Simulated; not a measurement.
# ScAl2: one candidate of a structure search, part 2 of 3

Aim: relax a trial structure of ScAl2 and see where it ends.

DFT PBE, scalar-relativistic, plane waves, PAW. Earlier steps stand in the parts before.

## (4) Spin check on a coarse mesh

Contents of input.yaml:

```yaml
crystal:
  lattice:
    - [5.1678714662, -2.4167627483, 0.0]
    - [5.1678714662, 2.4167627483, 0.0]
    - [0.0, 0.0, 4.5069375028]
  atoms:
    - { symbol: Sc, position: [0.7304351115, 0.2695648885, 0.25], spin: 1.0 }
    - { symbol: Sc, position: [0.2695648885, 0.7304351115, 0.75], spin: 1.0 }
    - { symbol: Al, position: [0.9968702357, 0.6364470436, 0.25] }
    - { symbol: Al, position: [0.3635529564, 0.0031297643, 0.25] }
    - { symbol: Al, position: [0.0031297643, 0.3635529564, 0.75] }
    - { symbol: Al, position: [0.6364470436, 0.9968702357, 0.75] }
basis:
  ecutwfc: 420
kpoints:
  mp_grid: { grid: [4, 4, 4] }
hamiltonian:
  xc: pbe
scf:
  occupations: { method: gaussian, width: 0.1 }
  lower_state_search: "off"
output:
  forces: true
  stress: true
  eigenvalues: true
  populations: true
magnetization:
  spin_polarized: true
```

The run is started by

```sh
dft run input.yaml --threads 1 --pin off --max-ram 2560MiB --backend cpu --events-out ev --progress --plain --runs-dir out
```

Log, cut to the lines that bear on the results:

```text
[...]
SCF converged after 17 iterations
Magnetization: -0.0000 μB (17.0000 up, 17.0000 down)
Absolute magnetization: 0.0000 μB (∫|ρ↑−ρ↓|, with the PAW one-centre terms)
Spin contamination: 0.0000 ħ² per cell (⟨S²⟩ above its minimum at these occupations)
[...]
       -0.000000      -0.000000       0.352655
  P = ⅓ Tr σ = 0.0103 GPa (0.103 kbar)
--- Band table (eV; the first three rows and the last of 42) ---
[... band rows left out ...]
[...]
--- Löwdin populations: 6 sites ---
  site symbol       q [e]    m [muB]
     0     Sc     10.4363    -0.0000
     1     Sc     10.4363    -0.0000
     2     Al      3.2184    -0.0000
     3     Al      3.2184    -0.0000
     4     Al      3.2184    -0.0000
     5     Al      3.2184    -0.0000
  spilling = 0.007468 (of n_electrons = 34.000000)
```

Run time: 33 s. Hardware: 1 thread of Intel Xeon at 2.50GHz (Skylake/Cascade Lake), shared host; peak memory 0.45 GiB.

By site:

| atom | Löwdin electrons |
| --- | --- |
| Sc1 | 10.44 |
| Sc2 | 10.44 |
| Al3 | 3.22 |
| Al4 | 3.22 |
| Al5 | 3.22 |
| Al6 | 3.22 |

The Löwdin counts miss 0.25 of the 34 electrons, which the atomic orbitals do not span, so they are no charges.

The same cell is solved with trial moments on Sc. The largest site moment that stays is 0.00 μB and the cell's total 0.00 μB. The workflow keeps spin only above 0.25 μB on a site, so the next run goes without spin.

## (5) Relaxation on the finer mesh

The end of the coarse run is made exact in the group found at a tolerance of 0.06 Å and reduced to its primitive cell.

Contents of input.yaml:

```yaml
crystal:
  lattice:
    - [5.1678714662, -2.4167627483, 0.0]
    - [5.1678714662, 2.4167627483, 0.0]
    - [0.0, 0.0, 4.5069375028]
  atoms:
    - { symbol: Sc, position: [0.7304351115, 0.2695648885, 0.25] }
    - { symbol: Sc, position: [0.2695648885, 0.7304351115, 0.75] }
    - { symbol: Al, position: [0.9968702357, 0.6364470436, 0.25] }
    - { symbol: Al, position: [0.3635529564, 0.0031297643, 0.25] }
    - { symbol: Al, position: [0.0031297643, 0.3635529564, 0.75] }
    - { symbol: Al, position: [0.6364470436, 0.9968702357, 0.75] }
basis:
  ecutwfc: 420
kpoints:
  mp_grid: { grid: [8, 8, 8] }
hamiltonian:
  xc: pbe
scf:
  occupations: { method: gaussian, width: 0.1 }
output:
  forces: true
  stress: true
  eigenvalues: true
relax:
  adjacent_minimum: "off"
  f_tol: 0.01
  max_steps: 80
  cell: { stress_tol: 0.05 }
```

The run is started by

```sh
dft run input.yaml --threads 1 --pin off --max-ram 2560MiB --backend cpu --events-out ev --progress --plain --runs-dir out
```

Log:

```text
Warning: RAYON_NUM_THREADS=1 ignored (pool sized by the plan → 1); use --threads N
Engine: dft, x86_64-unknown-linux-gnu
Pseudopotentials: kind: paw
Pseudopotential: Sc, paw, valence charge 11, recommended cutoff 420 eV (normal), Sc.paw
Pseudopotential: Al, paw, valence charge 3, recommended cutoff 420 eV (normal), Al.paw
Functional definition: PBE
  parameter kappa = 0.804
  parameter beta = 0.06672455060314922
  exchange = pbe_x(kappa = kappa, mu = beta*pi^2/3)
  correlation = pbe_c(beta = beta)
Crystal: 6 atoms, lattice volume = 112.579 Å³
Basis set: ecut = 420 eV, 2191 PW (Γ), exchange–correlation on 80×80×64 points (8 copies of the dense FFT grid, shifted against one another)
Bands: 23, of which v1, the nominal top of the filled ones, is band 17 counted from 1 (16 counted from 0)
Symmetry: 8 space group operations
Space group: Cmcm (ITA 63), of the structure as read, at distance tolerance 4.8e-5 Å
k-points: 105 of 512
Non-local potential: Sc, projectors of the file, l = 0: 3, l = 1: 2, l = 2: 3, l = 3: 1
Non-local potential: Al, projectors of the file, l = 0: 2, l = 1: 2, l = 2: 1
PAW form: soft (Blöchl's): semilocal exchange-correlation on the pseudo side does not see the compensation charge
PAW one-centre angular grid: Sc, 590 points (default); XC on 64 Gauss nodes
PAW one-centre angular grid: Al, 110 points (default); XC on 64 Gauss nodes
Initial density: superposition of atomic densities (neutral atoms: chi_scale 0, normalization atom), corrected by the library's trained network
Initial wavefunctions: pseudopotential atomic-orbital guess
Functional: x = pbe(κ = 0.804, μ = 0.2195149727645171), c = pbe(β = 0.06672455060314922)
SCF iter   1: F=—  HF=-6423.199218 eV  |F-HF|=—  |Δ(HF+E_count)|=         —  Δρ=2.31e-3  dr2=1.04e-2  ethr=1.77e-3  ⟨swp⟩=6.1  Hψ=12349  notcnv=0
preconditioner: auto → Kerker (q_TF=auto, 2.235 Å⁻¹)  [metal: Δε(μ)=0.009 eV  Ē_g=4.713 eV  σ=0.100 eV  W_gap=0.05  n_scr=20 (ndim 8)  ℏωp=14.8 eV  f_vac=0.000  D(μ)=5.24/eV (n_scr^D=46)]
SCF iter   2: F=—  HF=-6423.197314 eV  |F-HF|=—  |Δ(HF+E_count)|=   1.90e-3  Δρ=1.28e-3  dr2=3.97e-3  ethr=3.05e-5  ⟨swp⟩=1.1  Hψ=3270  notcnv=0
SCF iter   3: F=—  HF=-6423.196397 eV  |F-HF|=—  |Δ(HF+E_count)|=   9.17e-4  Δρ=2.07e-4  dr2=6.10e-5  ethr=1.17e-5  ⟨swp⟩=2.0  Hψ=3126  notcnv=0
SCF iter   4: F=—  HF=-6423.196478 eV  |F-HF|=—  |Δ(HF+E_count)|=   8.15e-5  Δρ=6.17e-5  dr2=4.90e-6  ethr=1.80e-7  ⟨swp⟩=2.2  Hψ=3518  notcnv=0
SCF iter   5: F=—  HF=-6423.196478 eV  |F-HF|=—  |Δ(HF+E_count)|=   3.12e-7  Δρ=1.46e-5  dr2=2.73e-7  ethr=1.44e-8  ⟨swp⟩=2.3  Hψ=3322  notcnv=0
SCF iter   6: F=-6423.196478 eV  HF=-6423.196478 eV  |F-HF|=3.34e-9  |Δ(HF+E_count)|=   5.29e-9  Δρ=2.94e-6  dr2=1.11e-8  ethr=2.94e-10  ⟨swp⟩=6.7  Hψ=8915  notcnv=0
SCF 1 converged in 6 iterations: F = -6423.196478 eV  dr2 = 1.11e-8
relax step   1: F+E_penalty+E_count = -6423.19647772 eV  Δ(F+E_penalty+E_count) = +0.000e0 eV  max|allowed force component| = 3.289e-2 eV/Å  Δτ_max = 0.0000 Å  P = +0.048 GPa  Ω = 112.579 Å³  (6 SCF iters, dr2 threshold 1.00e-7 eV, accepted)
Crystal: 6 atoms, lattice volume = 112.549 Å³
Basis set: ecut = 420 eV, 2207 PW (Γ), exchange–correlation on 80×80×64 points (8 copies of the dense FFT grid, shifted against one another)
Initial density: handed on by an earlier stage of this run
Initial wavefunctions: those handed on with the density
iter 1 solved again at ethr=3.37e-6 eV; its pass at ethr=3.10e-3 eV (dr2=1.15e-3 eV) is discarded
SCF iter   1: F=—  HF=-6423.199040 eV  |F-HF|=—  |Δ(HF+E_count)|=         —  Δρ=6.46e-4  dr2=1.23e-3  ethr=3.37e-6  ⟨swp⟩=2.0  Hψ=13891  notcnv=0
preconditioner: auto → Kerker (q_TF=auto, 2.235 Å⁻¹)  [metal: Δε(μ)=0.017 eV  Ē_g=4.697 eV  σ=0.100 eV  W_gap=0.09  n_scr=20 (ndim 8)  ℏωp=14.8 eV  f_vac=0.000  D(μ)=5.25/eV (n_scr^D=46)]
SCF iter   2: F=—  HF=-6423.198872 eV  |F-HF|=—  |Δ(HF+E_count)|=   1.68e-4  Δρ=3.43e-4  dr2=3.12e-4  ethr=3.37e-6  ⟨swp⟩=1.2  Hψ=2441  notcnv=0
SCF iter   3: F=—  HF=-6423.198907 eV  |F-HF|=—  |Δ(HF+E_count)|=   3.46e-5  Δρ=7.33e-5  dr2=1.13e-5  ethr=9.16e-7  ⟨swp⟩=2.3  Hψ=3206  notcnv=0
iter 4 did not close the SCF: its close was put off for the readings that it lacked (scf_convergence_deferred on its scf_iter line)
SCF iter   4: F=-6423.198904 eV  HF=-6423.198904 eV  |F-HF|=1.51e-7  |Δ(HF+E_count)|=   2.48e-6  Δρ=1.39e-5  dr2=2.77e-7  ethr=3.31e-8  ⟨swp⟩=2.0  Hψ=3113  notcnv=0
iter 5 did not close the SCF: its close was put off for the readings that it lacked (scf_convergence_deferred on its scf_iter line)
SCF iter   5: F=-6423.198904 eV  HF=-6423.198904 eV  |F-HF|=1.96e-9  |Δ(HF+E_count)|=   3.63e-8  Δρ=2.65e-6  dr2=7.85e-9  ethr=8.16e-10  ⟨swp⟩=2.5  Hψ=4128  notcnv=0
SCF iter   6: F=-6423.198904 eV  HF=-6423.198904 eV  |F-HF|=1.62e-10  |Δ(HF+E_count)|=  7.39e-10  Δρ=4.05e-7  dr2=2.89e-10  ethr=2.31e-11  ⟨swp⟩=1.1  Hψ=6740  notcnv=0
SCF 2 converged in 6 iterations: F = -6423.198904 eV  dr2 = 2.89e-10
relax step   2: F+E_penalty+E_count = -6423.19890412 eV  Δ(F+E_penalty+E_count) = -2.426e-3 eV  max|allowed force component| = 2.204e-2 eV/Å  Δτ_max = 0.0053 Å  P = +0.037 GPa  Ω = 112.549 Å³  energy of the carried Pulay correction = +9.150e-6 eV  (6 SCF iters, dr2 threshold 5.28e-7 eV, accepted)
Crystal: 6 atoms, lattice volume = 112.335 Å³
Basis set: ecut = 420 eV, 2193 PW (Γ), exchange–correlation on 80×80×64 points (8 copies of the dense FFT grid, shifted against one another)
iter 1 solved again at ethr=9.68e-6 eV; its pass at ethr=3.10e-3 eV (dr2=3.29e-3 eV) is discarded
SCF iter   1: F=—  HF=-6423.202107 eV  |F-HF|=—  |Δ(HF+E_count)|=         —  Δρ=1.40e-3  dr2=3.59e-3  ethr=9.68e-6  ⟨swp⟩=1.2  Hψ=13984  notcnv=0
preconditioner: auto → Kerker (q_TF=auto, 2.236 Å⁻¹)  [metal: Δε(μ)=0.001 eV  Ē_g=4.700 eV  σ=0.100 eV  W_gap=0.01  n_scr=20 (ndim 8)  ℏωp=14.9 eV  f_vac=0.000  D(μ)=5.11/eV (n_scr^D=42)]
SCF iter   2: F=—  HF=-6423.201654 eV  |F-HF|=—  |Δ(HF+E_count)|=   4.53e-4  Δρ=8.13e-4  dr2=1.02e-3  ethr=9.68e-6  ⟨swp⟩=1.0  Hψ=2420  notcnv=0
SCF iter   3: F=—  HF=-6423.201463 eV  |F-HF|=—  |Δ(HF+E_count)|=   1.92e-4  Δρ=1.41e-4  dr2=2.42e-5  ethr=3.00e-6  ⟨swp⟩=1.7  Hψ=2901  notcnv=0
SCF iter   4: F=—  HF=-6423.201566 eV  |F-HF|=—  |Δ(HF+E_count)|=   1.03e-4  Δρ=1.87e-5  dr2=6.28e-7  ethr=7.11e-8  ⟨swp⟩=1.7  Hψ=2972  notcnv=0
iter 5 did not close the SCF: its close was put off for the readings that it lacked (scf_convergence_deferred on its scf_iter line)
SCF iter   5: F=-6423.201566 eV  HF=-6423.201566 eV  |F-HF|=2.83e-9  |Δ(HF+E_count)|=   6.01e-8  Δρ=3.96e-6  dr2=1.65e-8  ethr=1.85e-9  ⟨swp⟩=2.4  Hψ=3489  notcnv=0
SCF iter   6: F=-6423.201566 eV  HF=-6423.201566 eV  |F-HF|=9.28e-11  |Δ(HF+E_count)|=  9.46e-10  Δρ=7.00e-7  dr2=5.69e-10  ethr=4.85e-11  ⟨swp⟩=1.4  Hψ=7481  notcnv=0
SCF 3 converged in 6 iterations: F = -6423.201566 eV  dr2 = 5.69e-10
relax step   3: F+E_penalty+E_count = -6423.20156588 eV  Δ(F+E_penalty+E_count) = -2.662e-3 eV  max|allowed force component| = 3.831e-2 eV/Å  Δτ_max = 0.0089 Å  P = +0.073 GPa  Ω = 112.335 Å³  energy of the carried Pulay correction = +7.414e-5 eV  (6 SCF iters, dr2 threshold 2.69e-7 eV, accepted)
[... 12 lines left out ...]
relax step   4: F+E_penalty+E_count = -6423.20152888 eV  Δ(F+E_penalty+E_count) = +3.700e-5 eV  max|allowed force component| = 2.557e-2 eV/Å  Δτ_max = 0.0126 Å  P = -0.201 GPa  Ω = 112.729 Å³  energy of the carried Pulay correction = -4.547e-5 eV  (6 SCF iters, dr2 threshold 9.94e-8 eV, accepted)
[... 12 lines left out ...]
relax step   5: F+E_penalty+E_count = -6423.20169157 eV  Δ(F+E_penalty+E_count) = -1.627e-4 eV  max|allowed force component| = 2.702e-2 eV/Å  Δτ_max = 0.0157 Å  P = -0.257 GPa  Ω = 112.759 Å³  energy of the carried Pulay correction = -5.478e-5 eV  (6 SCF iters, dr2 threshold 4.56e-7 eV, accepted)
[... 13 lines left out ...]
relax step   6: F+E_penalty+E_count = -6423.20267488 eV  Δ(F+E_penalty+E_count) = -9.833e-4 eV  max|allowed force component| = 1.624e-2 eV/Å  Δτ_max = 0.0111 Å  P = +0.019 GPa  Ω = 112.321 Å³  energy of the carried Pulay correction = +7.861e-5 eV  (6 SCF iters, dr2 threshold 2.34e-7 eV, accepted)
[... 11 lines left out ...]
relax step   7: F+E_penalty+E_count = -6423.20271834 eV  Δ(F+E_penalty+E_count) = -4.346e-5 eV  max|allowed force component| = 1.941e-3 eV/Å  Δτ_max = 0.0019 Å  P = +0.016 GPa  Ω = 112.350 Å³  energy of the carried Pulay correction = +6.973e-5 eV  (6 SCF iters, dr2 threshold 1.65e-8 eV, accepted)
Initial wavefunctions: pseudopotential atomic-orbital guess (no wavefunctions were taken with the density)
iter 1 solved again at ethr=8.37e-8 eV; its pass at ethr=3.10e-3 eV (dr2=2.85e-5 eV) is discarded
SCF iter   1: F=—  HF=-6423.202671 eV  |F-HF|=—  |Δ(HF+E_count)|=         —  Δρ=2.62e-5  dr2=8.24e-8  ethr=8.37e-8  ⟨swp⟩=3.0  Hψ=18075  notcnv=0
preconditioner: auto → Kerker (q_TF=auto, 2.236 Å⁻¹)  [metal: Δε(μ)=0.006 eV  Ē_g=4.713 eV  σ=0.100 eV  W_gap=0.03  n_scr=20 (ndim 8)  ℏωp=14.9 eV  f_vac=0.000  D(μ)=5.07/eV (n_scr^D=42)]
SCF iter   2: F=—  HF=-6423.202774 eV  |F-HF|=—  |Δ(HF+E_count)|=   1.03e-4  Δρ=1.37e-5  dr2=2.15e-8  ethr=2.42e-10  ⟨swp⟩=2.0  Hψ=3446  notcnv=0
SCF iter   3: F=—  HF=-6423.202774 eV  |F-HF|=—  |Δ(HF+E_count)|=   1.67e-7  Δρ=1.30e-6  dr2=6.13e-10  ethr=6.33e-11  ⟨swp⟩=2.7  Hψ=4213  notcnv=0
iter 4 did not close the SCF: its close was put off for the readings that it lacked (scf_convergence_deferred on its scf_iter line)
SCF iter   4: F=-6423.202774 eV  HF=-6423.202774 eV  |F-HF|=3.64e-12  |Δ(HF+E_count)|=   1.22e-9  Δρ=2.70e-7  dr2=5.39e-11  ethr=1.80e-12  ⟨swp⟩=2.7  Hψ=3765  notcnv=0
iter 5 did not close the SCF: its close was put off for the readings that it lacked (scf_convergence_deferred on its scf_iter line)
SCF iter   5: F=-6423.202774 eV  HF=-6423.202774 eV  |F-HF|=9.09e-13  |Δ(HF+E_count)|=  2.36e-11  Δρ=4.07e-8  dr2=2.08e-12  ethr=1.00e-12  ⟨swp⟩=1.0  Hψ=2415  notcnv=0
iter 6 did not close the SCF: its close was put off for the readings that it lacked (scf_convergence_deferred on its scf_iter line)
SCF iter   6: F=-6423.202774 eV  HF=-6423.202774 eV  |F-HF|=1.82e-12  |Δ(HF+E_count)|=  9.09e-13  Δρ=7.79e-9  dr2=7.72e-14  ethr=1.00e-12  ⟨swp⟩=1.0  Hψ=2415  notcnv=0
iter 7 did not close the SCF: its close was put off for the readings that it lacked (scf_convergence_deferred on its scf_iter line)
SCF iter   7: F=-6423.202774 eV  HF=-6423.202774 eV  |F-HF|=1.82e-12  |Δ(HF+E_count)|=  1.82e-12  Δρ=1.14e-9  dr2=1.26e-15  ethr=1.00e-12  ⟨swp⟩=1.0  Hψ=2415  notcnv=0
SCF iter   8: F=-6423.202774 eV  HF=-6423.202774 eV  |F-HF|=0.00e0  |Δ(HF+E_count)|=  1.82e-12  Δρ=2.68e-10  dr2=6.60e-17  ethr=1.00e-12  ⟨swp⟩=1.0  Hψ=5271  notcnv=0
SCF 8 converged in 8 iterations: F = -6423.202774 eV  dr2 = 6.60e-17
relax step   8: F+E_penalty+E_count = -6423.20277372 eV  Δ(F+E_penalty+E_count) = -5.538e-5 eV  max|allowed force component| = 1.919e-3 eV/Å  Δτ_max = 0.0000 Å  P = +0.016 GPa  Ω = 112.350 Å³  stress off target by 2.64e-2 GPa  SCF on the basis re-selected at this cell (its energy is not comparable with the rows above)  (8 SCF iters)
basis re-selected at this cell: Δ(F+E_penalty+E_count) = -5.538e-5 eV, ΔP = -0.000 GPa vs the last step (what re-selecting the basis moved, of the pressure what is left beyond the Pulay correction that the steps carried, after the strain that the cell walked since its last selection, with what the two solves' SCF thresholds leave and, on support functions, any second-order correction that the steps lacked; it is no measure of the basis error at this ecutwfc). This SCF's stress stands 2.64e-2 GPa from its target on what of the cell is left free (relax.cell.stress_tol is 5.00e-2 GPa) and its largest allowed force component is 1.92e-3 eV/Å (relax.f_tol is 1.00e-2 eV/Å): within both
SCF converged after 8 iterations
Free energy (F): -6423.202774 eV
Harris-Foulkes:  -6423.202774 eV  (|F-HF|=0.00e0)
Internal energy: -6423.177448 eV  (E = F + TS)
E sigma→0 (E₀):  -6423.190111 eV
Entropy (-TS):   -0.025326 eV (-4.221 meV/atom)
Fermi energy:    8.717892 eV
--- Per-component energies (eV) ---
  E_band       = -298.833528
  E_kinetic    = 613.947134
  E_local      = -2045.258040  (includes V_loc(G=0)·N_el)
  E_nonlocal   = 208.634746
  E_hartree    = 773.186884
  E_xc         = -367.965738
  E_vxc        = -374.618493  (∫ρ·V_xc dr)
  E_paw        = -3781.211248  (= ΣΔE_a)
  E_vpaw       = -247.912654  (= ΣTr[D̂ρ^β])
  E_aug_tail   = 0.000011  (compensation charges beyond the density's cutoff)
  E_ewald      = -1824.511197
  E_smearing   = -0.025326  (= −TS)
  E_closure    = -0.000000  (closes the sum)
  Σ components = -6423.202774   (vs F -6423.202774, Δ=0.00e0)
--- Forces (eV/Å), atoms counted from 1 ---
  atom   1  Sc     0.00000000     0.00148349     0.00000000
  atom   2  Sc    -0.00000000    -0.00148349    -0.00000000
  atom   3  Al    -0.00191858    -0.00025977    -0.00000000
  atom   4  Al     0.00191858    -0.00025977     0.00000000
  atom   5  Al     0.00191858     0.00025977     0.00000000
  atom   6  Al    -0.00191858     0.00025977    -0.00000000
  max |Σ_I F_I| component: 6.94e-18 eV/Å
--- Stress (GPa, compression-positive) ---
        0.013532       0.000000      -0.000000
        0.000000       0.008641      -0.000000
       -0.000000      -0.000000       0.026393
  P = ⅓ Tr σ = 0.0162 GPa (0.162 kbar)
--- Band table (eV; the first three rows and the last of 105) ---
  k-point 0: bands = ["-40.6981", "-40.6556", "-19.4573", "-19.4497", "-19.3255", "-19.2729", "-19.2621", "-19.2557", "-0.8182", "4.6109", "5.3278", "5.4060", "5.8470", "5.8967", "6.2476", "7.5121", "8.1350", "8.7210", "9.0997", "10.0111", "10.3098", "11.0572", "11.5665"]
  k-point 1: bands = ["-40.6964", "-40.6572", "-19.4514", "-19.4451", "-19.3234", "-19.2748", "-19.2679", "-19.2628", "-0.7043", "4.3161", "4.6956", "5.5240", "5.9590", "6.3100", "6.3892", "7.8769", "8.1195", "8.7699", "9.0928", "9.8568", "9.9011", "11.1002", "11.5648"]
  k-point 2: bands = ["-40.6918", "-40.6618", "-19.4354", "-19.4321", "-19.3175", "-19.2839", "-19.2815", "-19.2802", "-0.3646", "3.0618", "4.9451", "5.8605", "6.1434", "6.4563", "6.7547", "7.3212", "8.7013", "9.0685", "9.1253", "9.4200", "9.4322", "11.2223", "11.2915"]
  k-point 104: bands = ["-40.6767", "-40.6767", "-19.4043", "-19.4043", "-19.3162", "-19.3162", "-19.2994", "-19.2994", "1.4043", "1.4043", "4.0737", "4.0737", "6.6843", "6.6843", "7.5538", "7.5538", "9.1102", "9.1102", "9.4989", "9.4989", "10.2679", "10.2679", "10.6035"]
--- Relaxed structure (7 steps of the walk, 7 accepted, 1 SCFs on fresh bases) ---
  F+E_penalty+E_count = -6423.20277372 eV   max|allowed force component| = 1.919e-3 eV/Å   (the final SCF, on the basis selected at the relaxed cell)
  cell:  # Å, volume = 112.3499 Å³
    - [5.208011091279131, -2.3641335315354577, 2.082266189645477e-34]
    - [5.208011091279131, 2.3641335315354577, 4.738801130376323e-33]
    - [2.157169062419729e-33, 4.224456080571969e-33, 4.562457759814305]
  atoms:
    - { symbol: Sc, position: [0.729808671365155, 0.2701913286348446, 0.25] }
    - { symbol: Sc, position: [0.2701913286348446, 0.729808671365155, 0.75] }
    - { symbol: Al, position: [1.0023039451373712, 0.6334436436998997, 0.25] }
    - { symbol: Al, position: [0.3665563563001006, -0.0023039451373710884, 0.25] }
    - { symbol: Al, position: [-0.0023039451373710884, 0.3665563563001006, 0.75] }
    - { symbol: Al, position: [0.6334436436998997, 1.0023039451373712, 0.75] }
```

Run time: 4.6 min. Hardware: 1 thread of Intel Xeon at 2.50GHz (Skylake/Cascade Lake), shared host; peak memory 0.55 GiB.

Step by step:

| step | E - E(step 1) (eV/cell) | largest force component (eV/Å) | pressure (GPa) | volume (Å³) |
| --- | --- | --- | --- | --- |
| 1 | 0.0000 | 0.0329 | 0.05 | 112.58 |
| 2 | -0.0024 | 0.0220 | 0.04 | 112.55 |
| 3 | -0.0051 | 0.0383 | 0.07 | 112.34 |
| 4 | -0.0051 | 0.0256 | -0.20 | 112.73 |
| 5 | -0.0052 | 0.0270 | -0.26 | 112.76 |
| 6 | -0.0062 | 0.0162 | 0.02 | 112.32 |
| 7 | -0.0062 | 0.0019 | 0.02 | 112.35 |
| 8 | -0.0063 | 0.0019 | 0.02 | 112.35 |

Step 1 is the start. Step 8 repeats the geometry before it on a plane-wave basis chosen anew for that cell, so its energy need not be comparable with the rows above.

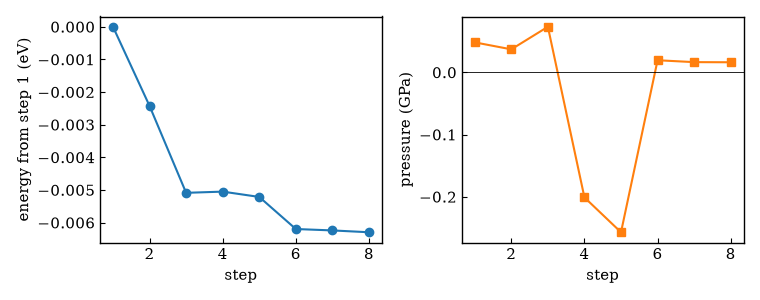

Energy and pressure along the relaxation.

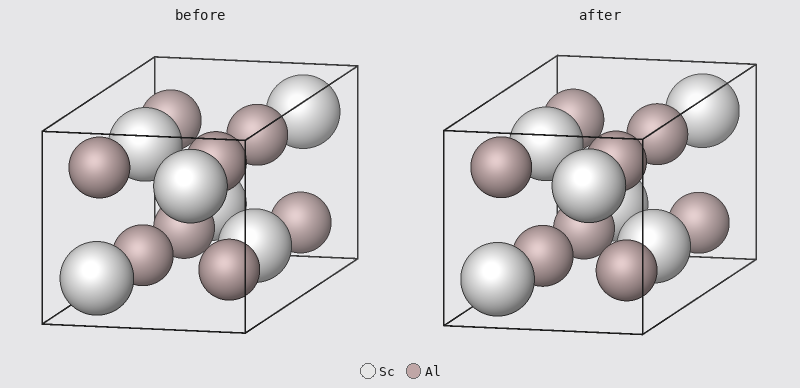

The structure before (left) and after (right) the relaxation, drawn at the same scale. The change is too small to see at this scale.

Lengths and angles in the start's conventional setting:

|  | before | after | change |
| --- | --- | --- | --- |
| a (Å) | 10.336 | 10.416 | +0.8 % |
| b (Å) | 4.834 | 4.728 | -2.2 % |
| c (Å) | 4.507 | 4.562 | +1.2 % |
| volume (Å³/atom) | 18.76 | 18.72 | -0.2 % |
| shortest distance (Å) | 2.726 | 2.755 | +1.0 % |
| space group (0.01 Å) | Cmcm | Cmcm | same |

The run keeps the 8 symmetry operations of the start, so it could not have lowered the symmetry.

(Part 2 of 3 ends here.)
